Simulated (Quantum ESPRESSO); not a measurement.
**Fields calculation, with input and output: CdHClO**

CdHClO (4 atoms in the cell), computed with Kohn-Sham DFT of a periodic cell, PBE with D2, GBRV 1.5 PBEsol (Quantum ESPRESSO 7.5).

The run did not end well.

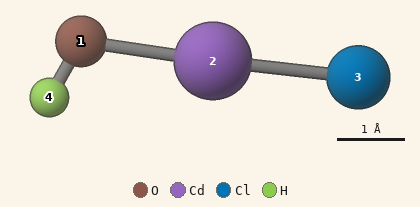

Figure 1. The input geometry (ball-and-stick view of the molecule without its box, seen on its broad side; atoms are numbered from 1 in the order of the input). Bond lengths as drawn: Cd–Cl 2.20 Å, Cd–O 2.01 Å and H–O 0.97 Å.

Input
```
&CONTROL
  calculation = 'scf'
  prefix = 'pwscf'
  outdir = './tmp'
  pseudo_dir = './pseudo'
  tprnfor = .true.
  disk_io = 'low'
/
&SYSTEM
  ibrav = 0
  celldm(1) = 8
  nat = 4
  ntyp = 4
  ecutwfc = 45
  ecutrho = 360
  nbnd = 20
  input_dft = 'pbe'
  occupations = 'fixed'
  vdw_corr = 'grimme-d2'
  assume_isolated = 'mt'
/
&ELECTRONS
  conv_thr = 8d-10
  electron_maxstep = 120
  mixing_beta = 0.5
  diago_david_ndim = 3
/
ATOMIC_SPECIES
O     15.9990 o_pbesol_v1.2.uspp.F.UPF
Cd   112.4140 cd_pbesol_v1.uspp.F.UPF
Cl    35.4500 cl_pbesol_v1.4.uspp.F.UPF
H      1.0080 h_pbesol_v1.4.uspp.F.UPF
CELL_PARAMETERS alat
  3.3070207180951   0.0000000000000   0.0000000000000
  0.0000000000000   2.5983734213604   0.0000000000000
  0.0000000000000   0.0000000000000   2.8345891869387
ATOMIC_POSITIONS crystal
O      0.4177340000    0.5883830000    0.4184890000
Cd     0.5251590000    0.5102020000    0.5029310000
Cl     0.6468140000    0.4181190000    0.5830960000
H      0.3562990000    0.5541860000    0.4399890000
K_POINTS gamma
```

Run on 1 thread of Intel Xeon @ 2.50GHz (Skylake/Cascade Lake), 189 GiB of memory available, shared host.

Launch command:
```bash
OMP_NUM_THREADS=1 pw.x -in pw.in > pw.out
```

What the program printed
```
This program is part of the open-source Quantum ESPRESSO suite
     for quantum simulation of materials; please cite
         "P. Giannozzi et al., J. Phys.:Condens. Matter 21 395502 (2009);
         "P. Giannozzi et al., J. Phys.:Condens. Matter 29 465901 (2017);
         "P. Giannozzi et al., J. Chem. Phys. 152 154105 (2020);
          URL
     in publications or presentations arising from this work. More details at

     IMPORTANT: XC functional enforced from input :
     Exchange-correlation= PBE
                           (   1   4   3   4   0   0   0)
     Any further DFT definition will be discarded
     Please, verify this is what you really want

     gamma-point specific algorithms are used

     G-vector sticks info
     --------------------
     sticks:   dense  smooth     PW     G-vecs:    dense   smooth      PW
     Sum       15739    7889   1969              1438503   508725   63537

     Using Slab Decomposition

     bravais-lattice index     =            0
     lattice parameter (alat)  =       8.0000  a.u.
     unit-cell volume          =   12470.9221 (a.u.)^3
     number of atoms/cell      =            4
     number of atomic types    =            4
     number of electrons       =        26.00
     number of Kohn-Sham states=           20
     kinetic-energy cutoff     =      45.0000  Ry
     charge density cutoff     =     360.0000  Ry
     scf convergence threshold =      8.0E-10
     mixing beta               =       0.5000
     number of iterations used =            8  plain     mixing
     Exchange-correlation= PBE
                           (   1   4   3   4   0   0   0)
     Assuming isolated system, Martyna-Tuckerman method

     celldm(1)=   8.000000  celldm(2)=   0.000000  celldm(3)=   0.000000
     celldm(4)=   0.000000  celldm(5)=   0.000000  celldm(6)=   0.000000

     crystal axes: (cart. coord. in units of alat)
               a(1) = (   3.307021   0.000000   0.000000 )
               a(2) = (   0.000000   2.598373   0.000000 )
               a(3) = (   0.000000   0.000000   2.834589 )

     reciprocal axes: (cart. coord. in units 2 pi/alat)
               b(1) = (  0.302387  0.000000  0.000000 )
               b(2) = (  0.000000  0.384856  0.000000 )
               b(3) = (  0.000000  0.000000  0.352785 )

     PseudoPot. # 1 for O  read from file:
     o_pbesol_v1.2.uspp.F.UPF
     Pseudo is Ultrasoft + core correction, Zval =  6.0
     Generated by new atomic code, or converted to UPF format
     Using radial grid of  737 points,  5 beta functions with:
                l(1) =   0
                l(2) =   0
                l(3) =   1
                l(4) =   1
                l(5) =   2
     Q(r) pseudized with  8 coefficients,  rinner =    0.900   0.900   0.900
                                                       0.900   0.900

     PseudoPot. # 2 for Cd read from file:
     cd_pbesol_v1.uspp.F.UPF
     Pseudo is Ultrasoft + core correction, Zval = 12.0
     Generated by new atomic code, or converted to UPF format
     Using radial grid of  889 points,  6 beta functions with:
                l(1) =   0
                l(2) =   0
                l(3) =   1
                l(4) =   1
                l(5) =   2
                l(6) =   2
     Q(r) pseudized with  6 coefficients,  rinner =    1.000   1.000   1.000
                                                       1.000   1.000

     PseudoPot. # 3 for Cl read from file:
     cl_pbesol_v1.4.uspp.F.UPF
     Pseudo is Ultrasoft + core correction, Zval =  7.0
     Generated by new atomic code, or converted to UPF format
     Using radial grid of  909 points,  6 beta functions with:
                l(1) =   0
                l(2) =   0
                l(3) =   1
                l(4) =   1
                l(5) =   2
                l(6) =   2
     Q(r) pseudized with  8 coefficients,  rinner =    1.300   1.300   1.300
                                                       1.300   1.300

     PseudoPot. # 4 for H  read from file:
     h_pbesol_v1.4.uspp.F.UPF
     Pseudo is Ultrasoft, Zval =  1.0
     Generated by new atomic code, or converted to UPF format
     Using radial grid of  615 points,  2 beta functions with:
                l(1) =   0
                l(2) =   0
     Q(r) pseudized with  8 coefficients,  rinner =    0.700

     atomic species   valence    mass     pseudopotential
     O                 6.00    15.99900     O ( 1.00)
     Cd               12.00   112.41400     Cd( 1.00)
     Cl                7.00    35.45000     Cl( 1.00)
     H                 1.00     1.00800     H ( 1.00)

     No symmetry found

   Cartesian axes

     site n.     atom                  positions (alat units)
         1        O      tau(   1) = (   1.3814550   1.5288387   1.1862444  )
         2        Cd     tau(   2) = (   1.7367117   1.3256953   1.4256028  )
         3        Cl     tau(   3) = (   2.1390273   1.0864293   1.6528376  )
         4        H      tau(   4) = (   1.1782882   1.4399822   1.2471881  )

     -------------------------------------------------
     Parameters for Dispersion (Grimme-D2) Correction:
     -------------------------------------------------
       atom      VdW radius       C_6

        O          2.536         24.284
        Cd         3.097        855.833
        Cl         3.097        175.885
        H          1.892          4.857

     number of k points=     1
                       cart. coord. in units 2pi/alat
        k(    1) = (   0.0000000   0.0000000   0.0000000), wk =   2.0000000

     Dense  grid:   719252 G-vectors     FFT dimensions: ( 160, 125, 144)

     Smooth grid:   254363 G-vectors     FFT dimensions: ( 120,  90, 100)

     Initial potential from superposition of free atoms

     starting charge      25.4999, renormalised to      26.0000

     negative rho (up, down):  3.800E-02 0.000E+00
     Starting wfcs are   18 randomized atomic wfcs +    2 random wfcs

     Self-consistent Calculation

     iteration #  1     ecut=    45.00 Ry     beta= 0.50
     Davidson diagonalization with overlap
     ethr =  1.00E-02,  avg # of iterations = 11.0

     negative rho (up, down):  3.736E-02 0.000E+00

     total energy              =    -181.52108926 Ry
     estimated scf accuracy    <       0.47220069 Ry

     iteration #  2     ecut=    45.00 Ry     beta= 0.50
     Davidson diagonalization with overlap
     ethr =  1.82E-03,  avg # of iterations =  3.0

     negative rho (up, down):  3.789E-02 0.000E+00

     total energy              =    -181.61405914 Ry
     estimated scf accuracy    <       0.41540180 Ry

     iteration #  3     ecut=    45.00 Ry     beta= 0.50
     Davidson diagonalization with overlap
     ethr =  1.60E-03,  avg # of iterations =  2.0

     negative rho (up, down):  3.790E-02 0.000E+00

     total energy              =    -181.69688929 Ry
     estimated scf accuracy    <       0.01987475 Ry

     iteration #  4     ecut=    45.00 Ry     beta= 0.50
     Davidson diagonalization with overlap
     ethr =  7.64E-05,  avg # of iterations = 15.0

     negative rho (up, down):  3.802E-02 0.000E+00

     total energy              =    -181.69939249 Ry
     estimated scf accuracy    <       0.00214306 Ry

     iteration #  5     ecut=    45.00 Ry     beta= 0.50
     Davidson diagonalization with overlap
     ethr =  8.24E-06,  avg # of iterations =  8.0

     negative rho (up, down):  3.809E-02 0.000E+00

     total energy              =    -181.69962717 Ry
     estimated scf accuracy    <       0.00069443 Ry

     iteration #  6     ecut=    45.00 Ry     beta= 0.50
     Davidson diagonalization with overlap
     ethr =  2.67E-06,  avg # of iterations =  8.0

     negative rho (up, down):  3.815E-02 0.000E+00

     total energy              =    -181.69975054 Ry
     estimated scf accuracy    <       0.00001909 Ry

     iteration #  7     ecut=    45.00 Ry     beta= 0.50
     Davidson diagonalization with overlap
     ethr =  7.34E-08,  avg # of iterations =  7.0

     negative rho (up, down):  3.816E-02 0.000E+00

     total energy              =    -181.69978770 Ry
     estimated scf accuracy    <       0.00001228 Ry

     iteration #  8     ecut=    45.00 Ry     beta= 0.50
     Davidson diagonalization with overlap
     ethr =  4.72E-08,  avg # of iterations =  2.0

     negative rho (up, down):  3.817E-02 0.000E+00

     total energy              =    -181.69978910 Ry
     estimated scf accuracy    <       0.00000087 Ry

     iteration #  9     ecut=    45.00 Ry     beta= 0.50
     Davidson diagonalization with overlap
     ethr =  3.33E-09,  avg # of iterations =  4.0

     negative rho (up, down):  3.817E-02 0.000E+00

     total energy              =    -181.69978935 Ry
     estimated scf accuracy    <       0.00000026 Ry

     iteration # 10     ecut=    45.00 Ry     beta= 0.50
     Davidson diagonalization with overlap
     ethr =  1.02E-09,  avg # of iterations =  3.0

     negative rho (up, down):  3.817E-02 0.000E+00

     total energy              =    -181.69978940 Ry
     estimated scf accuracy    <       0.00000002 Ry

     iteration # 11     ecut=    45.00 Ry     beta= 0.50
     Davidson diagonalization with overlap
     ethr =  8.13E-11,  avg # of iterations =  4.0

     negative rho (up, down):  3.817E-02 0.000E+00

     total energy              =    -181.69978942 Ry
     estimated scf accuracy    <          2.4E-09 Ry

     iteration # 12     ecut=    45.00 Ry     beta= 0.50
     Davidson diagonalization with overlap
     ethr =  9.13E-12,  avg # of iterations =  4.0
```

Outcome

- outcome: stopped at the time limit
- wall time: 8.5 min
- peak memory: 2.5 GiB

Diagnosis

Settings chosen away from the usual ones: diago_david_ndim set to 3. The run was cut off by its time limit, so the output is incomplete. Further notes kept with the run: potentials made for another functional. Notes on the run: negative rho. Points of doubt noted for this run: potentials made for another functional.
